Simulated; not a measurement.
# Screening of a field by 1T-CaBr₂ under antimonene

1T-CaBr₂ under antimonene in a weak electric field along the normal (PBE-D3(BJ) in the unnamed code), with the atoms held in place. The curve is the change of the local field over that of the applied one, averaged over planes and then over 2.8 Å along z; ticks mark the 5 atomic layers.

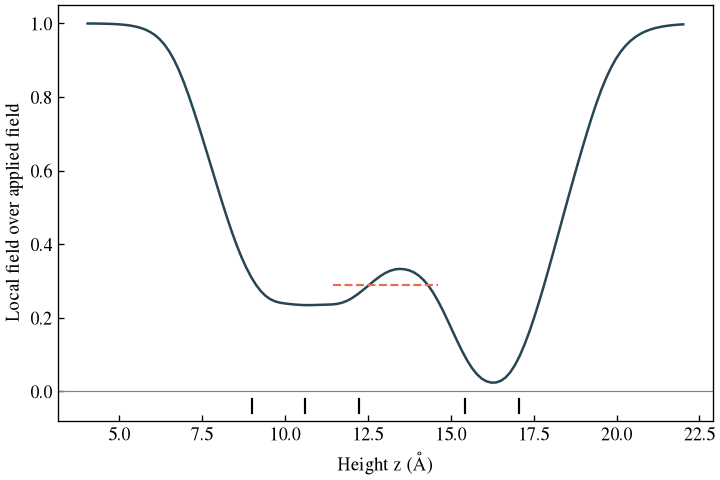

At the edges of the plot the field comes close to the applied one. In the middle it averages 0.29 of the applied field (dashed), whose inverse, about 3.5, is a rough figure for the permittivity of the interior across the layers, from the electrons alone since the atoms are held. Both sheets share one cell in the plane, so at least one of them is strained.

Unless a measurement is named, the values are calculated.

Measured cost of this study's runs, whether or not they are used above (unnamed code, PBE-D3(BJ), CaSb2Br2, 5 atoms, k-mesh 12×12×1, cutoff 420 eV), all on 2 threads of AMD EPYC (Zen 3), shared host:

| run | runs | wall time |
| --- | --- | --- |
| SCF, bands and DOS | 1 | 48 s |
| SCF and bands | 2 | 48 to 54 s each |
